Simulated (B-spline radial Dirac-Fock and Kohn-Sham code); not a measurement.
Neutral Mt. Level of theory: Dirac partial waves in the static Dirac–Fock field with Furness–McCarthy exchange, no polarisation or absorption; calculated with a B-spline radial atomic code.

Before looking at the plot, say what to expect. Its caption: Differential cross section for elastic electron scattering against angle at 110 eV, computed at the marked angles.

At 110 eV the cross section is 111 bohr²/sr at 0°, 0.34 at 90° and 8.0 at 180°, with minima near 45°, 75°, 105° and 150°; the integral is 38.8 bohr². The model is rough under about 200 eV.

Here it is:

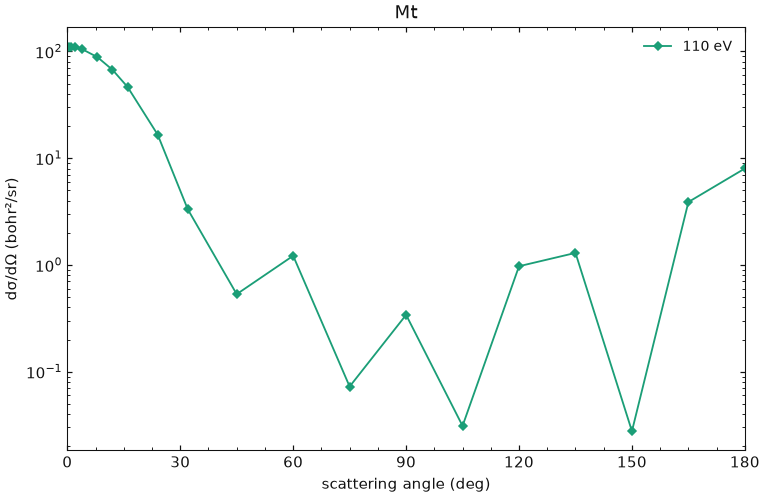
